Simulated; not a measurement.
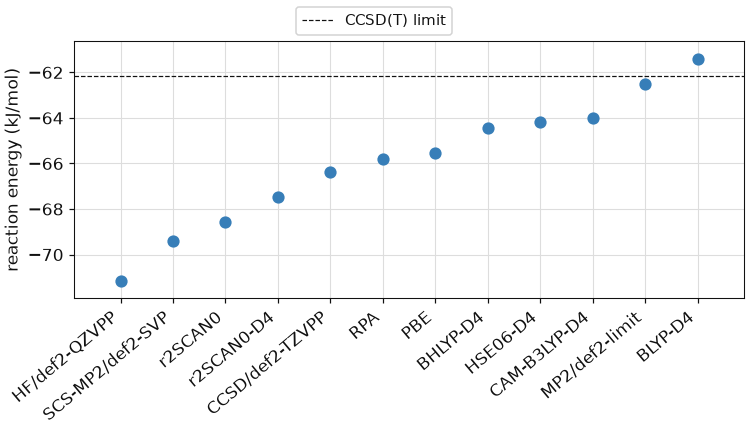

Electronic reaction energy of CH₄BClFSb (C[B](F)[SbH][Cl]) + H₂Se ([SeH2]) → CH₄BFSe (CB(F)[SeH]) + SbH₂Cl ([Cl][SbH2]) (SMILES in brackets) at several levels (functionals in def2-TZVPP unless a basis is named), isolated molecules at PBE0-D4 triple-zeta geometries, minima by their frequencies, no zero-point or thermal terms. The line is frozen-core CCSD(T) at the basis limit (MP2 extrapolated from triple and quadruple zeta, plus CCSD(T) less MP2 in a smaller set). RPA holds a correlation term that converges slowly with the basis, so part of the distance to the limit is basis error. No dispersion term is added to r2SCAN0 and PBE. The distance of SCS-MP2/def2-SVP and CCSD/def2-TZVPP to the limit includes basis error. Core potentials past Kr.

Q: What range do the values span, the line included?

A: From −71.1 kJ/mol (HF/def2-QZVPP) to −61.4 kJ/mol (BLYP-D4).

Q: Give the values.

A:
```csv
level,kJ/mol,less CCSD(T) limit
HF/def2-QZVPP,−71.1,−9.0
SCS-MP2/def2-SVP,−69.4,−7.3
r2SCAN0,−68.6,−6.4
r2SCAN0-D4,−67.5,−5.3
CCSD/def2-TZVPP,−66.4,−4.2
RPA,−65.8,−3.7
PBE,−65.5,−3.4
BHLYP-D4,−64.5,−2.3
HSE06-D4,−64.2,−2.0
CAM-B3LYP-D4,−64.0,−1.9
MP2/def2-limit,−62.5,−0.4
BLYP-D4,−61.4,0.7
CCSD(T) limit,−62.1,0.0
```

Known limits of this run: no scalar relativity up to krypton; outer-core shells are correlated without core-valence functions, which makes the correlated values less sure; spin-orbit coupling is left out, and with Sb it can shift these values; one conformer of each flexible molecule.
